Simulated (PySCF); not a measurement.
C₇H₁₈BN (SMILES CB1(C)CCCN->1(C)C)

The calculation's input:

```
{"job": {"kind": "uv", "xc": "CAM-B3LYP", "basis": "def2-SVPD", "ip": false, "nstates": 10}, "charge": 0, "multiplicity": 1}
B      0.576986     0.593066     0.387233
C      0.233560     0.787268     1.962655
H     -0.841196     0.858598     2.210633
H      0.671759     1.750938     2.274396
H      0.677990     0.023397     2.624688
C      2.160873     0.368891     0.152149
H      2.473052     0.309758    -0.904537
H      2.570499    -0.515446     0.674586
H      2.692244     1.238029     0.576579
C     -0.148172     1.726146    -0.555968
C     -1.473772     1.129309    -1.071516
C     -1.649743    -0.214321    -0.374823
N     -0.294157    -0.779677    -0.179193
C     -0.306793    -1.901409     0.761575
C      0.253354    -1.235277    -1.464314
H     -0.336020     2.639355     0.030708
H      0.482035     2.040716    -1.404657
H     -1.459055     0.985087    -2.164285
H     -2.352233     1.761076    -0.868967
H     -2.078403    -0.075875     0.627113
H     -2.286575    -0.932115    -0.920857
H      0.726303    -2.212471     0.966493
H     -0.868053    -2.753581     0.344068
H     -0.770765    -1.587591     1.702913
H      0.378610    -0.382390    -2.140719
H     -0.421047    -1.975491    -1.925567
H      1.236128    -1.691610    -1.299979
```

Launched as:

```sh
OMP_NUM_THREADS=1 python probes_run.py task.json out
```

Geometry: PBE0-D3(BJ)/def2-SVP.

Theory: CAM-B3LYP/def2-SVPD, SCF density, gas phase (PySCF).

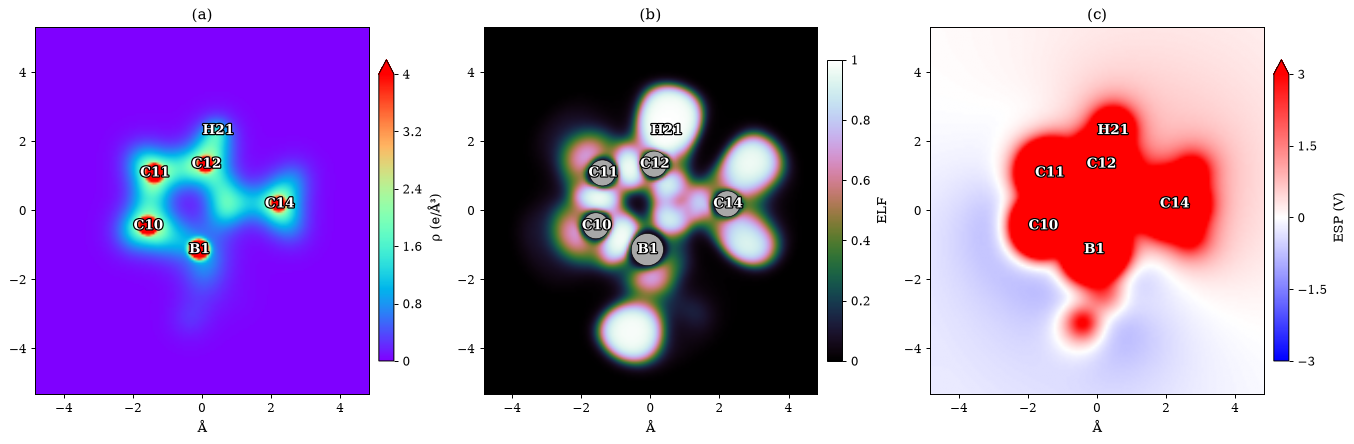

Figure 1. (a) total electron density; (b) electron localisation function; (c) molecular electrostatic potential on the plane of atoms B1, C10 and C11. Grey discs cover the atomic cores in the ELF map.

What do the fields say about this system?

Atoms in the plane: B, C and H.
C–C (1.52 Å): ρ is about 1.7 e/Å³ halfway; the ELF peaks at about 0.95 between the atoms, as expected for localised, covalent bonding.
C–B (1.64 Å): the density is about 1.3 e/Å³ at the midpoint; the ELF peaks at about 1 between the atoms: a covalent bond.
C–H (1.10 Å): ρ at the midpoint is about 1.9 e/Å³; the ELF climbs to about 1 towards the hydrogen, as it does in any bond to H: a covalent bond by its length.
In this plane, outside the dense part of the molecule, the potential is most negative (−0.8 V) near C10.

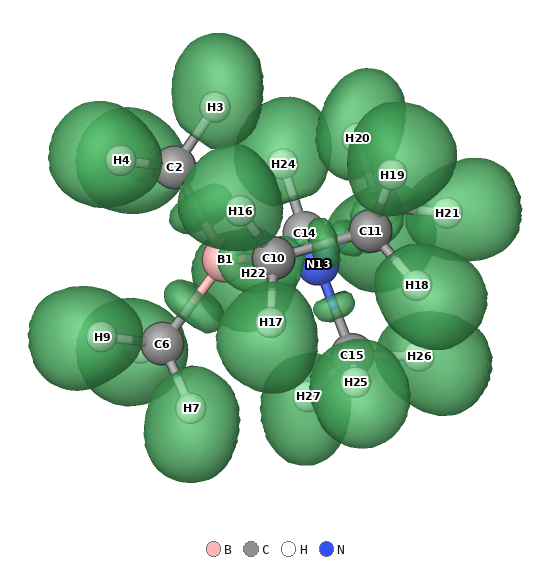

Figure 2. Isosurface of the electron localisation function at 0.85 (green), seen from one side. Only the valence region is drawn (cores and ρ < 0.01 e/Å³ removed).

Describe the localisation domains.

At this value the surface marks out three regions between bonded B–C atoms (shared pairs), one region between bonded B–N atoms (shared pairs), two regions between bonded C–C atoms (shared pairs), three regions between bonded C–N atoms (shared pairs) and 18 regions around hydrogen nuclei. Along the contacts the grid gives the following. C–N (1.46 Å): the ELF peaks at about 0.95 between the atoms; a shared electron pair.

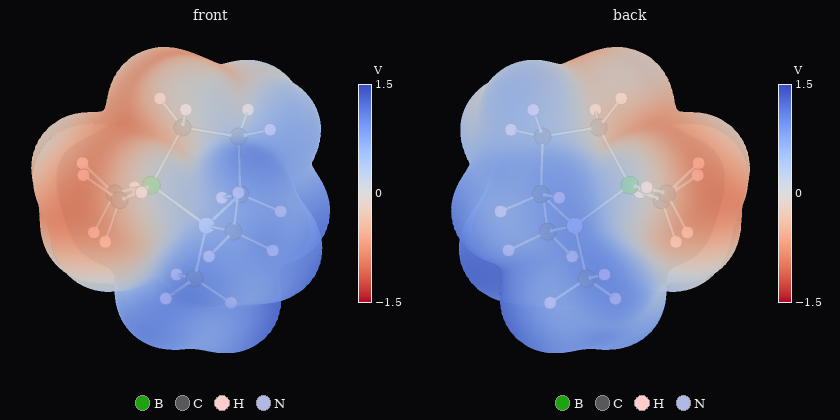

Figure 3. The electrostatic potential painted on the density surface at 0.002 e/bohr³, seen from the front and from behind; red is negative and blue positive.

Which sites attract a positive test charge, and which a negative one?

A positive charge is drawn to the negative regions and a negative charge to the positive ones. The most negative region (about −0.8 V, or −18 kcal/mol for a unit charge) lies over C2, C6 and C10, the most positive (about +1.2 V, or +28 kcal/mol for a unit charge) over H21, H23 and H26.

Run time: the TDDFT CAM-B3LYP/def2-SVPD run behind this (27 atoms in its input) needed 3.9 min (wall time) on one thread of Arm Neoverse V1, with a peak memory of 1.7 GiB. The host was shared with other jobs.
